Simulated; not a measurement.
## A homologous series of junctions, from (C≡C)1 chain with isocyanide ends, between Au (111) faces with adatoms

How fast does the conductance fall as the molecule grows?

Program: an electronic-structure code. Level of theory: DFT PBE, plane waves, PAW; relaxation of a junction, electrodes held but for their tips, in the first sound run; inputs show where later runs differ. Results are calculated unless marked as measured.

## 1. The structure

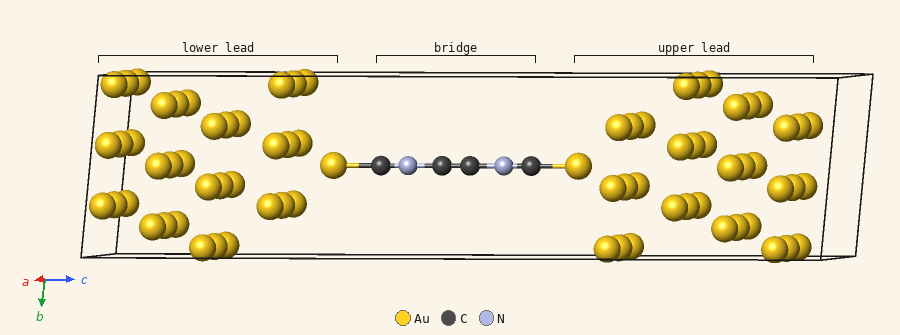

The starting structure, seen from the side, with the c axis across the page (gold yellow, carbon dark grey, nitrogen light blue).

The cell holds 80 atoms: 74 Au, 4 C and 2 N. Cell: a = 8.825 Å, b = 8.825 Å, c = 31.812 Å, α = 90.0°, β = 90.0°, γ = 60.0°. Electrodes: Au (111) 3x3 face with an adatom; the apex atoms were set 10.532 Å apart; the free molecule is [C-]#[N+]C#C[N+]#[C-]. Regions: lower lead, 37 atoms (37 Au); bridge, 6 atoms (4 C and 2 N); upper lead, 37 atoms (37 Au). The structure is stacked along c, and the current runs across the ab planes.

## 2. Relaxing the junction, 80 atoms, molecule oligoyne 1, isocyanide ends, units 1

The bridge and the electrodes' tips relax, while 72 atoms stay at the lead's spacing, so that the ends still repeat as a lead.

File input.yaml:

```yaml
crystal:
  lattice:
    - [8.8246926292, 0.0, 0.0]
    - [4.4123463146, 7.6424079975, 0.0]
    - [0.0, 0.0, 31.8115963622]
  atoms:
    - { symbol: Au, position: [0.722222222, 0.722222222, 0.0] }
    - { symbol: Au, position: [0.722222222, 0.055555556, 0.0] }
    - { symbol: Au, position: [0.722222222, 0.388888889, 0.0] }
    - { symbol: Au, position: [0.055555556, 0.722222222, 0.0] }
    - { symbol: Au, position: [0.055555556, 0.055555556, 0.0] }
    - { symbol: Au, position: [0.055555556, 0.388888889, 0.0] }
    - { symbol: Au, position: [0.388888889, 0.722222222, 0.0] }
    - { symbol: Au, position: [0.388888889, 0.055555556, 0.0] }
    - { symbol: Au, position: [0.388888889, 0.388888889, 0.0] }
    - { symbol: Au, position: [0.833333333, 0.833333333, 0.07550005] }
    - { symbol: Au, position: [0.833333333, 0.166666667, 0.07550005] }
    - { symbol: Au, position: [0.833333333, 0.5, 0.07550005] }
    - { symbol: Au, position: [0.166666667, 0.833333333, 0.07550005] }
    - { symbol: Au, position: [0.166666667, 0.166666667, 0.07550005] }
    - { symbol: Au, position: [0.166666667, 0.5, 0.07550005] }
    - { symbol: Au, position: [0.5, 0.833333333, 0.07550005] }
    - { symbol: Au, position: [0.5, 0.166666667, 0.07550005] }
    - { symbol: Au, position: [0.5, 0.5, 0.07550005] }
    - { symbol: Au, position: [0.944444444, 0.944444444, 0.1510001] }
    - { symbol: Au, position: [0.944444444, 0.277777778, 0.1510001] }
    - { symbol: Au, position: [0.944444444, 0.611111111, 0.1510001] }
    - { symbol: Au, position: [0.277777778, 0.944444444, 0.1510001] }
    - { symbol: Au, position: [0.277777778, 0.277777778, 0.1510001] }
    - { symbol: Au, position: [0.277777778, 0.611111111, 0.1510001] }
    - { symbol: Au, position: [0.611111111, 0.944444444, 0.1510001] }
    - { symbol: Au, position: [0.611111111, 0.277777778, 0.1510001] }
    - { symbol: Au, position: [0.611111111, 0.611111111, 0.1510001] }
    - { symbol: Au, position: [0.055555556, 0.055555556, 0.22650015] }
    - { symbol: Au, position: [0.055555556, 0.388888889, 0.22650015] }
    - { symbol: Au, position: [0.055555556, 0.722222222, 0.22650015] }
    - { symbol: Au, position: [0.388888889, 0.055555556, 0.22650015] }
    - { symbol: Au, position: [0.388888889, 0.388888889, 0.22650015] }
    - { symbol: Au, position: [0.388888889, 0.722222222, 0.22650015] }
    - { symbol: Au, position: [0.722222222, 0.055555556, 0.22650015] }
    - { symbol: Au, position: [0.722222222, 0.388888889, 0.22650015] }
    - { symbol: Au, position: [0.722222222, 0.722222222, 0.22650015] }
    - { symbol: Au, position: [0.5, 0.5, 0.296715197] }
    - { symbol: C, position: [0.500000148, 0.500000001, 0.360691867] }
    - { symbol: "N", position: [0.500000234, 0.500000002, 0.397468081] }
    - { symbol: C, position: [0.500000313, 0.5, 0.443390319] }
    - { symbol: C, position: [0.500000306, 0.499999997, 0.481109633] }
    - { symbol: "N", position: [0.500000232, 0.499999994, 0.52703187] }
    - { symbol: C, position: [0.500000147, 0.499999996, 0.563808083] }
    - { symbol: Au, position: [0.5, 0.5, 0.627784753] }
    - { symbol: Au, position: [0.277777778, 0.277777778, 0.6979998] }
    - { symbol: Au, position: [0.277777778, 0.611111111, 0.6979998] }
    - { symbol: Au, position: [0.277777778, 0.944444444, 0.6979998] }
    - { symbol: Au, position: [0.611111111, 0.277777778, 0.6979998] }
    - { symbol: Au, position: [0.611111111, 0.611111111, 0.6979998] }
    - { symbol: Au, position: [0.611111111, 0.944444444, 0.6979998] }
    - { symbol: Au, position: [0.944444444, 0.277777778, 0.6979998] }
    - { symbol: Au, position: [0.944444444, 0.611111111, 0.6979998] }
    - { symbol: Au, position: [0.944444444, 0.944444444, 0.6979998] }
    - { symbol: Au, position: [0.388888889, 0.388888889, 0.77349985] }
    - { symbol: Au, position: [0.388888889, 0.722222222, 0.77349985] }
    - { symbol: Au, position: [0.388888889, 0.055555556, 0.77349985] }
    - { symbol: Au, position: [0.722222222, 0.388888889, 0.77349985] }
    - { symbol: Au, position: [0.722222222, 0.722222222, 0.77349985] }
    - { symbol: Au, position: [0.722222222, 0.055555556, 0.77349985] }
    - { symbol: Au, position: [0.055555556, 0.388888889, 0.77349985] }
    - { symbol: Au, position: [0.055555556, 0.722222222, 0.77349985] }
    - { symbol: Au, position: [0.055555556, 0.055555556, 0.77349985] }
    - { symbol: Au, position: [0.5, 0.5, 0.8489999] }
    - { symbol: Au, position: [0.5, 0.833333333, 0.8489999] }
    - { symbol: Au, position: [0.5, 0.166666667, 0.8489999] }
    - { symbol: Au, position: [0.833333333, 0.5, 0.8489999] }
    - { symbol: Au, position: [0.833333333, 0.833333333, 0.8489999] }
    - { symbol: Au, position: [0.833333333, 0.166666667, 0.8489999] }
    - { symbol: Au, position: [0.166666667, 0.5, 0.8489999] }
    - { symbol: Au, position: [0.166666667, 0.833333333, 0.8489999] }
    - { symbol: Au, position: [0.166666667, 0.166666667, 0.8489999] }
    - { symbol: Au, position: [0.611111111, 0.611111111, 0.92449995] }
    - { symbol: Au, position: [0.611111111, 0.944444444, 0.92449995] }
    - { symbol: Au, position: [0.611111111, 0.277777778, 0.92449995] }
    - { symbol: Au, position: [0.944444444, 0.611111111, 0.92449995] }
    - { symbol: Au, position: [0.944444444, 0.944444444, 0.92449995] }
    - { symbol: Au, position: [0.944444444, 0.277777778, 0.92449995] }
    - { symbol: Au, position: [0.277777778, 0.611111111, 0.92449995] }
    - { symbol: Au, position: [0.277777778, 0.944444444, 0.92449995] }
    - { symbol: Au, position: [0.277777778, 0.277777778, 0.92449995] }
kpoints:
  mp_grid: { grid: [2, 2, 1] }
scf:
  occupations: { method: fermi_dirac, width: 0.1 }
hamiltonian:
  xc: pbe
relax:
  constraints:
    - { sites: [0, 1, 2, 3, 4, 5, 6, 7, 8, 9, 10, 11, 12, 13, 14, 15, 16, 17, 18, 19, 20, 21, 22, 23, 24, 25, 26, 27, 28, 29, 30, 31, 32, 33, 34, 35, 44, 45, 46, 47, 48, 49, 50, 51, 52, 53, 54, 55, 56, 57, 58, 59, 60, 61, 62, 63, 64, 65, 66, 67, 68, 69, 70, 71, 72, 73, 74, 75, 76, 77, 78, 79] }
  f_tol: 0.05
  max_steps: 35
```

Launch:

```sh
> dft run input.yaml --threads 16 --pin off --max-ram 61440MiB --backend cuda --events-out ev --progress --plain --runs-dir out --max-vram 78GiB
```

Numbers of over 12 decimals in the logs are rounded to 6 here.

Log:

```text
Warning: the atoms were moved onto the symmetric positions of the space group found under crystal.symmetry.tolerance 1.0e-5 (fractional; no operation is sought that the atoms, as they stand in a round, miss by more than twice it, and no atom is moved by as much as it), and the run uses the moved positions. Before a round's move an operation carried an atom to 5.22e-6 Å from where it should land, the largest such dist [...]
[...]
SCF 1 converged in 9 iterations: F = -974806.686353 eV  dr2 = 2.95e-5
[...]
SCF 2 converged in 6 iterations: F = -974807.628184 eV  dr2 = 3.10e-5
[...]
SCF 3 converged in 6 iterations: F = -974807.807415 eV  dr2 = 6.49e-5
[...]
SCF 4 converged in 5 iterations: F = -974807.824221 eV  dr2 = 1.81e-5
[...]
SCF 5 converged in 4 iterations: F = -974807.832644 eV  dr2 = 1.39e-5
[...]
SCF 6 converged in 5 iterations: F = -974807.832683 eV  dr2 = 7.89e-9
[...]
SCF converged after 5 iterations
[...]
- { symbol: Au, position: [0.944444, 0.611111, 0.151000] }
    - { symbol: Au, position: [0.277778, 0.944444, 0.151000] }
    - { symbol: Au, position: [0.277777778, 0.277778, 0.151000] }
    - { symbol: Au, position: [0.277778, 0.611111111, 0.151000] }
    - { symbol: Au, position: [0.611111, 0.944444, 0.151000] }
    - { symbol: Au, position: [0.611111, 0.277778, 0.151000] }
    - { symbol: Au, position: [0.611111, 0.611111111, 0.151000] }
    - { symbol: Au, position: [0.055556, 0.055556, 0.226500] }
    - { symbol: Au, position: [0.055556, 0.388889, 0.226500] }
    - { symbol: Au, position: [0.055556, 0.722222222, 0.226500] }
    - { symbol: Au, position: [0.388889, 0.055556, 0.226500] }
    - { symbol: Au, position: [0.388889, 0.388889, 0.226500] }
    - { symbol: Au, position: [0.388888889, 0.722222222, 0.226500] }
    - { symbol: Au, position: [0.722222, 0.055556, 0.226500] }
    - { symbol: Au, position: [0.722222, 0.388889, 0.226500] }
    - { symbol: Au, position: [0.722222, 0.722222222, 0.226500] }
    - { symbol: Au, position: [0.500000, 0.500000, 0.301083] }
    - { symbol: C, position: [0.500000, 0.500000, 0.364015] }
    - { symbol: N, position: [0.500000, 0.500000, 0.401952] }
    - { symbol: C, position: [0.500000, 0.500000, 0.442764] }
    - { symbol: C, position: [0.500000, 0.500000, 0.481736] }
    - { symbol: N, position: [0.500000, 0.500000, 0.522548] }
    - { symbol: C, position: [0.500000, 0.500000, 0.560485] }
    - { symbol: Au, position: [0.500000, 0.500000, 0.623417] }
    - { symbol: Au, position: [0.277777778, 0.277778, 0.698000] }
    - { symbol: Au, position: [0.277778, 0.611111111, 0.698000] }
    - { symbol: Au, position: [0.277778, 0.944444, 0.698000] }
    - { symbol: Au, position: [0.611111, 0.277778, 0.698000] }
    - { symbol: Au, position: [0.611111, 0.611111111, 0.698000] }
    - { symbol: Au, position: [0.611111, 0.944444, 0.698000] }
    - { symbol: Au, position: [0.944444, 0.277778, 0.698000] }
    - { symbol: Au, position: [0.944444, 0.611111, 0.698000] }
    - { symbol: Au, position: [0.944444, 0.944444, 0.698000] }
    - { symbol: Au, position: [0.388889, 0.388889, 0.773500] }
    - { symbol: Au, position: [0.388888889, 0.722222222, 0.773500] }
    - { symbol: Au, position: [0.388889, 0.055556, 0.773500] }
    - { symbol: Au, position: [0.722222, 0.388889, 0.773500] }
    - { symbol: Au, position: [0.722222, 0.722222222, 0.773500] }
    - { symbol: Au, position: [0.722222, 0.055556, 0.773500] }
    - { symbol: Au, position: [0.055556, 0.388889, 0.773500] }
    - { symbol: Au, position: [0.055556, 0.722222222, 0.773500] }
    - { symbol: Au, position: [0.055556, 0.055556, 0.773500] }
    - { symbol: Au, position: [0.500000, 0.500000, 0.849000] }
    - { symbol: Au, position: [0.500000, 0.833333333, 0.849000] }
    - { symbol: Au, position: [0.5, 0.166667, 0.849000] }
    - { symbol: Au, position: [0.833333, 0.500000, 0.849000] }
    - { symbol: Au, position: [0.833333, 0.833333, 0.849000] }
    - { symbol: Au, position: [0.833333, 0.166667, 0.849000] }
    - { symbol: Au, position: [0.166667, 0.500000, 0.849000] }
    - { symbol: Au, position: [0.166667, 0.833333333, 0.849000] }
    - { symbol: Au, position: [0.166667, 0.166667, 0.849000] }
    - { symbol: Au, position: [0.611111, 0.611111111, 0.924500] }
    - { symbol: Au, position: [0.611111, 0.944444, 0.924500] }
    - { symbol: Au, position: [0.611111, 0.277778, 0.924500] }
    - { symbol: Au, position: [0.944444, 0.611111, 0.924500] }
    - { symbol: Au, position: [0.944444, 0.944444, 0.924500] }
    - { symbol: Au, position: [0.944444, 0.277778, 0.924500] }
    - { symbol: Au, position: [0.277778, 0.611111111, 0.924500] }
    - { symbol: Au, position: [0.277778, 0.944444, 0.924500] }
    - { symbol: Au, position: [0.277777778, 0.277778, 0.924500] }
```

It took 7.8 s on 1 × NVIDIA GB200 with 16 threads of Arm Neoverse V2, shared host; peak memory 1.7 GiB.

The steps of the relaxation:

| step | energy less that of the first step (eV) | largest force component (eV/Å) |
| --- | --- | --- |
| 1 | 0.0000 | 7.4834 |
| 2 | -0.9418 | 3.8135 |
| 3 | -1.1211 | 1.1334 |
| 4 | -1.1379 | 0.6424 |
| 5 | -1.1463 | 0.0521 |
| 6 | -1.1463 | 0.0062 |

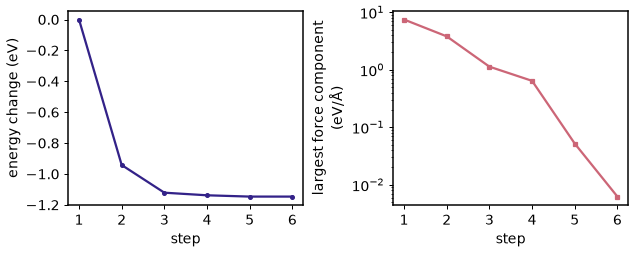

Energy and largest force along the relaxation.

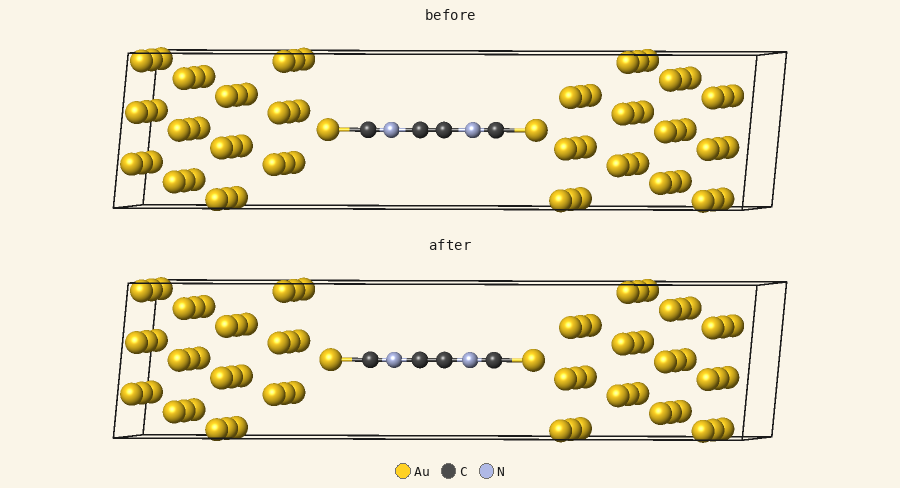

The structure before and after the relaxation, drawn at the same scale.

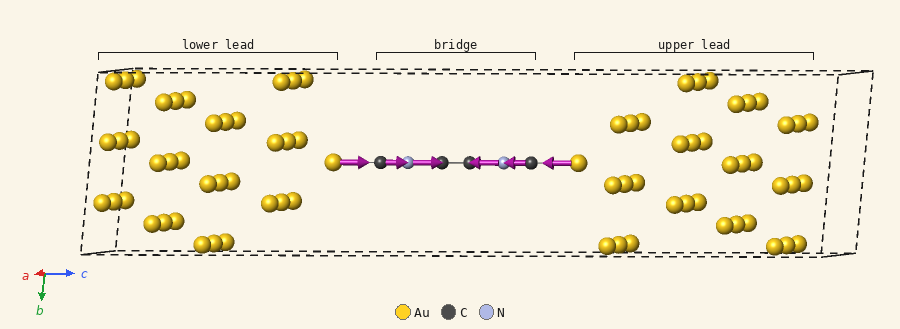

Displacements in the relaxation, exaggerated; the longest in the cell stands for 0.14 Å.

The atoms that moved most (Å):

| atom | dx | dy | dz | length |
| --- | --- | --- | --- | --- |
| N42 | 0.000 | 0.000 | -0.143 | 0.143 |
| N39 | 0.000 | 0.000 | 0.143 | 0.143 |
| Au37 | 0.000 | 0.000 | 0.139 | 0.139 |
| Au44 | 0.000 | 0.000 | -0.139 | 0.139 |
| C38 | 0.000 | 0.000 | 0.106 | 0.106 |
| C43 | 0.000 | 0.000 | -0.106 | 0.106 |
| C40 | 0.000 | 0.000 | -0.020 | 0.020 |
| C41 | 0.000 | 0.000 | 0.020 | 0.020 |

This step gave:

```yaml
energy_at_zero_smearing: -974807.2166 eV
```

The largest force component on a free atom ends at 0.006 eV/Å, under the limit of 0.05. The apex atoms end 10.25 Å apart, and their nearest bridge atoms lie at 2.00 Å (Au–C) and 2.00 Å (Au–C).

[end of part 1 of 6]

[Logs are printed without paths, hosts, clocks, repeated set-up lines and the standing remarks that a program may print on its own settings, such as how far it seeks lower states.]

[Hosts, paths, dates, database ids (printed as entryN), source tags and the programs' standing remarks are cut or masked in the printed files.]
